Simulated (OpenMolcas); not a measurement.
**Single-point calculation, with input and output: PH2 (part 1 of 2)**

The run: single-point calculation of PH2, multiplicity 2, SMILES [PH2]. Method and program: ROMP2/ANO-RCC-VDZP, ROHF, DKH2 (OpenMolcas 26.06).

The geometry comes from this level: PBE0-D4/def2-TZVP.

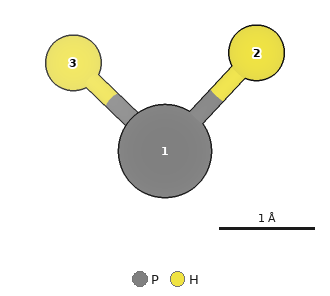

**Figure 1.** The input geometry (ball-and-stick view, seen at a tilt; atoms are numbered from 1 in the order of the input).

**Input file**
```
&GATEWAY
Coord=input.xyz
Basis=ANO-RCC-VDZP
Group=NoSym
&SEWARD
&SCF
UHF
Spin=2
PrOrbitals=1 1
&RASSCF
FileOrb=$Project.UnaOrb
Spin=2
Nactel=1 0 0
Inactive=8
Ras2=1
OutOrbitals=Canonical
OrbListing=Nothing
&CASPT2
IPEA=0.0
Frozen=6
```

**File input.xyz**
```
3

P      0.525730    -0.309370     0.258210
H      0.114640     1.051490     0.176750
H     -0.640370    -0.742120    -0.434970
```

Command:
```bash
export MOLCAS_MEM=1860
pymolcas job.inp > job.log
```

**What the program printed**
```
--- Start Module: gateway ---

                                              &GATEWAY

                       available to each process: 1.9 GB of memory, 1 thread

++    Symmetry information:
      ---------------------

                    Character Table for C1

                             E
                    a        1  x, y, xy, Rz, z, xz, Ry, yz, Rx, I
--

++    Basis set information:
      ----------------------

      Basis set label: P.ANO-RCC...4S3P1D.

      Electronic valence basis set:
      ------------------
      Associated Effective Charge  15.000000 au
      Associated Actual Charge     15.000000 au
      Nuclear Model: Point charge

      Shell  nPrim  nBasis  Cartesian Spherical Contaminant
         s      17       4        X
         p      12       3        X
         d       5       1                 X

      Basis set label: H.ANO-RCC...2S1P.

      Electronic valence basis set:
      ------------------
      Associated Effective Charge   1.000000 au
      Associated Actual Charge      1.000000 au
      Nuclear Model: Point charge

      Shell  nPrim  nBasis  Cartesian Spherical Contaminant
         s       8       2        X
         p       4       1        X
--

++    Molecular structure info:
      -------------------------

                    ************************************************
                    **** Cartesian Coordinates / bohr, angstrom ****
                    ************************************************

     Center  Label                x              y              z                     x              y              z
        1      P1               0.993486      -0.584625       0.487946              0.525730      -0.309370       0.258210
        2      H2               0.216638       1.987028       0.334009              0.114640       1.051490       0.176750
        3      H3              -1.210124      -1.402404      -0.821974             -0.640370      -0.742120      -0.434970

                    ***************************************
                    *    InterNuclear Distances / bohr    *
                    ***************************************

               1 P1            2 H2            3 H3
    1 P1       0.000000
    2 H2       2.690834        0.000000
    3 H3       2.690827        3.854892        0.000000

                    *******************************************
                    *    InterNuclear Distances / angstrom    *
                    *******************************************

               1 P1            2 H2            3 H3
    1 P1       0.000000
    2 H2       1.423928        0.000000
    3 H3       1.423924        2.039921        0.000000

                    **************************************
                    *    Valence Bond Angles / degree    *
                    **************************************
                          Atom centers                 Phi
                      2 H2       1 P1       3 H3        91.50
--

            Nuclear Potential Energy             11.40838568 au

--- Stop Module: gateway /rc=_RC_ALL_IS_WELL_ ---

--- Start Module: seward ---

                                              &SEWARD

                       available to each process: 1.9 GB of memory, 1 thread

               SEWARD will generate:
                  Multipole Moment integrals up to order  2
                  Kinetic Energy integrals
                  Nuclear Attraction integrals (point charge)
                  One-Electron Hamiltonian integrals
                  Velocity integrals
                  Relativistic Douglas-Kroll-Hess integrals:
                    - Parametrization         : EXP
                    - DKH order of Hamiltonian: 2
                    - DKH order of Properties : 0
                         - multipole moment operators
                         - electric potential operators
                         - contact operators
                  Orbital angular momentum around (  0.9024  -0.5310   0.4432 )
                  Velocity quadrupole around (  0.9024  -0.5310   0.4432 )
                  Atomic mean-field integrals
                  Two-Electron Repulsion integrals

                   Integrals are discarded if absolute value <: 1.00E-14
                   Integral cutoff threshold is set to       <: 1.00E-16

            Nuclear Potential Energy             11.40838568 au

      Basis set specifications :
      Symmetry species         a
      Basis functions           28

--- Stop Module: seward /rc=_RC_ALL_IS_WELL_ ---

--- Start Module: scf ---

                                                &SCF

                       available to each process: 1.9 GB of memory, 1 thread

++    Input section:
      --------------

      Header of the integral files:

      Cartesian coordinates in angstrom:
      -----------------------------------------------------
      No.  Label        X            Y            Z
      -----------------------------------------------------
       1   P1         0.52573000  -0.30937000   0.25821000
       2   H2         0.11464000   1.05149000   0.17675000
       3   H3        -0.64037000  -0.74212000  -0.43497000
      -----------------------------------------------------
      Nuclear repulsion energy =   11.40838568
--

++    Orbital specifications:
      -----------------------

      Symmetry species               1
                                     a
      Frozen orbitals                0
      Occupied orbitals alpha        9
      Occupied orbitals beta         8
      Secondary orbitals alpha      19
      Secondary orbitals beta       20
      Deleted orbitals               0
      Total number of orbitals      28
      Number of basis functions     28
--

      Molecular charge                           0.000

++    Optimization specifications:
      ----------------------------

      SCF Algorithm: Conventional USCF
      D(i)-D(i-1) density differences are used
      Number of density matrices in core                 5
      Maximum number of NDDO SCF iterations            400
      Maximum number of HF SCF iterations              400
      Threshold for SCF energy change             1.00E-09
      Threshold for density matrix                1.00E-04
      Threshold for Fock matrix                   1.50E-04
      Threshold for linear dependence             1.00E-09
      Threshold at which DIIS is turned on        1.50E-01
      Maximum depth in the DIIS procedure                5
      Maximum depth in the BFGS Hessian update          30
      Threshold at which QNR/C2DIIS is turned on  7.50E-02
      Threshold for Norm(delta) (QNR/C2DIIS)      1.00E-03
      All orbitals punched on: UHFORB
--

      Input vectors read from INPORB
      Orbital file label: *Guess orbitals

++ Convergence information
                               UHF SCF        iterations: Energy and convergence statistics

Iter     Tot. SCF        One-elec.       Two-elec.     Energy      Max Dij or  Max Fij      DNorm      TNorm      AccCon     Time
         Energy          Energy          Energy        Change      Delta Norm                                                in Sec.
   1  -342.594867710  -495.023212000   141.019958611   0.00E+00    1.86E-01*   2.80E-01*    5.76E+00   6.39E+01   None         0.
   2  -342.697407027  -496.770533926   142.664741219  -1.03E-01*   5.42E-02*   1.94E-02*    6.68E-01   6.43E+01   EDIIS        0.
   3  -342.701639017  -496.572035118   142.462010421  -4.23E-03*   1.15E-02*   7.09E-03*    1.71E-01   6.42E+01   c2DIIS       0.
   4  -342.702247984  -496.574930498   142.464296835  -6.09E-04*   1.20E-02*   2.45E-03*    4.18E-02   6.42E+01   QNRc2DIIS    0.
   5  -342.702291917  -496.565147084   142.454469487  -4.39E-05*   1.18E-02*   1.24E-03*    1.77E-02   6.42E+01   QNRc2DIIS    0.
   6  -342.702306854  -496.564028213   142.453335679  -1.49E-05*   8.92E-04    2.74E-04*    1.76E-02   6.42E+01   QNRc2DIIS    0.
   7  -342.702307167  -496.563803035   142.453110188  -3.13E-07*   1.69E-03*   1.76E-04*    1.39E-03   6.42E+01   QNRc2DIIS    0.
   8  -342.702307443  -496.564314404   142.453621281  -2.75E-07*   1.21E-04    1.91E-05     2.57E-03   6.42E+01   QNRc2DIIS    0.
   9  -342.702307447  -496.564271725   142.453578598  -4.68E-09*   2.64E-04    1.20E-05     1.90E-04   6.42E+01   QNRc2DIIS    0.
  10  -342.702307451  -496.564258480   142.453565349  -4.19E-09*   2.14E-05    3.59E-06     4.14E-04   6.42E+01   QNRc2DIIS    0.
  11  -342.702307452  -496.564257647   142.453564516  -1.39E-10    2.51E-05    2.00E-06     3.13E-05   6.42E+01   QNRc2DIIS    0.

       Convergence after  11 Iterations
--

 *****************************************************************************************************************************
 *                                             SCF/KS-DFT Program, Final results                                             *
 *                                                       Final Results                                                       *
 *****************************************************************************************************************************

::    Total SCF energy                               -342.7023074516
      One-electron energy                            -496.5642576473
      Two-electron energy                             142.4535645159
      Nuclear repulsion energy                         11.4083856798
      Kinetic energy (interpolated)                   347.8169798979
      Virial theorem                                    0.9852949317
      Total spin, S(S+1)                                0.7674712318
      Total spin, S                                     0.5086977901
      Max non-diagonal density matrix element           0.0000115079
      Max non-diagonal Fock matrix element              0.0000018294

      All orbitals with orbital energies smaller than  E(LUMO)+0.5 are printed

++    Molecular orbitals:
      -------------------

      Title: UHF orbitals (alpha)

      Molecular orbitals for symmetry species 1: a

          Orbital            1         2         3         4         5         6         7         8         9        10
          Energy          -80.1790   -7.5391   -5.4056   -5.3927   -5.3909   -0.8582   -0.5231   -0.4312   -0.3746    0.0839
          Occ. No.          1.0000    1.0000    1.0000    1.0000    1.0000    1.0000    1.0000    1.0000    1.0000    0.0000

          Orbital           11        12        13        14        15        16        17        18        19
          Energy            0.1553    0.2630    0.2879    0.3256    0.3743    0.4421    0.4445    0.4505    0.5174
          Occ. No.          0.0000    0.0000    0.0000    0.0000    0.0000    0.0000    0.0000    0.0000    0.0000

--

++    Static properties:
      ------------------

      LoProp Charges per center

                   P1       H2       H3
      Nuclear     15.0000   1.0000   1.0000
      Electronic -14.9525  -1.0237  -1.0237

      Total        0.0475  -0.0237  -0.0237
--

      All orbitals with orbital energies smaller than  E(LUMO)+0.5 are printed

++    Molecular orbitals:
      -------------------

      Title: UHF orbitals (beta)

      Molecular orbitals for symmetry species 1: a

          Orbital            1         2         3         4         5         6         7         8         9        10
          Energy          -80.1720   -7.5306   -5.3878   -5.3873   -5.3736   -0.7880   -0.5156   -0.4079    0.0342    0.0904
          Occ. No.          1.0000    1.0000    1.0000    1.0000    1.0000    1.0000    1.0000    1.0000    0.0000    0.0000

          Orbital           11        12        13        14        15        16        17        18
          Energy            0.1616    0.2671    0.3165    0.4082    0.4171    0.4569    0.5122    0.5185
          Occ. No.          0.0000    0.0000    0.0000    0.0000    0.0000    0.0000    0.0000    0.0000

--

++    Molecular charges:
      ------------------

      Mulliken charges per centre and basis function type
      ---------------------------------------------------

                            P1                      H2                      H3
                     alpha        beta       alpha        beta       alpha        beta
      1s           1.0000      1.0000      0.4797      0.5315      0.4797      0.5315
      2s           0.9854      0.9820     -0.0016     -0.0032     -0.0016     -0.0032
      2px          1.0000      1.0000      0.0046      0.0036      0.0109      0.0092
      2pz          1.0000      1.0000      0.0056      0.0008      0.0081      0.0031
      2py          1.0001      1.0001      0.0119      0.0113      0.0031      0.0035
      3s           0.8666      0.8221      0.0000      0.0000      0.0000      0.0000
      3px          0.6877      0.4578      0.0000      0.0000      0.0000      0.0000
      3pz          0.8842      0.1343      0.0000      0.0000      0.0000      0.0000
      3py          0.5075      0.4622      0.0000      0.0000      0.0000      0.0000
      4s          -0.0074     -0.0089      0.0000      0.0000      0.0000      0.0000
      3d2+         0.0288      0.0277      0.0000      0.0000      0.0000      0.0000
      3d1+         0.0204      0.0150      0.0000      0.0000      0.0000      0.0000
      3d0          0.0110      0.0076      0.0000      0.0000      0.0000      0.0000
      3d1-         0.0027      0.0025      0.0000      0.0000      0.0000      0.0000
      3d2-         0.0162      0.0152      0.0000      0.0000      0.0000      0.0000
      4px         -0.0013     -0.0016      0.0000      0.0000      0.0000      0.0000
      4pz          0.0002     -0.0006      0.0000      0.0000      0.0000      0.0000
      4py         -0.0026     -0.0034      0.0000      0.0000      0.0000      0.0000
      Total        7.9995      6.9119      0.5002      0.5440      0.5002      0.5440
      Total             14.9114                  1.0443                  1.0443

      Charge            0.0886                 -0.0443                 -0.0443

      Total electronic charge=   17.000000

      Total            charge=   -0.000000
--

++    Static properties:
      ------------------

      LoProp Charges per center

                   P1       H2       H3
      Nuclear     15.0000   1.0000   1.0000
      Electronic -14.9525  -1.0237  -1.0237

      Total        0.0475  -0.0237  -0.0237
--

++    Natural Bond Order analysis
      ---------------------------
      Based on LoProp computed density
      -------------------------------------------------------------------------------------
      Atom A       Atom B       Bond Order
      -------------------------------------------------------------------------------------
      NBO located      0.999 non-bonded electrons on atom P1
      NBO located      0.999 non-bonded electrons on atom P1
      NBO located      1.000 non-bonded electrons on atom P1
      NBO located      1.000 non-bonded electrons on atom P1
      The remaining    5.239 electrons are to be considered as diffuse
--

++    Molecular orbitals:
      -------------------

      Title: Natural orbitals

      Molecular orbitals for symmetry species 1: a

          Orbital            1         2         3         4         5         6         7         8         9        10
          Energy          -80.1754   -7.5343   -5.3901   -5.3882   -5.3896   -0.5987   -0.5192   -0.6410   -0.1573    0.4164
          Occ. No.          2.0000    2.0000    2.0000    2.0000    2.0000    1.9998    1.9994    1.9920    1.0000    0.0080

          Orbital           11        12        13        14        15        16        17        18        19        20
          Energy            0.3692    0.6600    0.3563    1.2928    0.6089    1.3213    0.2149    0.2902    0.6176    0.6884
          Occ. No.          0.0006    0.0002    0.0000    0.0000    0.0000    0.0000    0.0000    0.0000    0.0000    0.0000

          Orbital           21        22        23        24        25        26        27        28
          Energy            0.6839    0.4774    0.4836    1.5633    1.5888    1.3188    1.3950    1.4225
          Occ. No.          0.0000    0.0000    0.0000    0.0000    0.0000    0.0000    0.0000    0.0000

--

++    Molecular properties:
      ---------------------
```

Run time: the OpenMolcas run behind this (3 atoms in its input) took 2.7 s of wall time on one thread of Arm Neoverse V2. The host was shared with other jobs, which can slow a run.
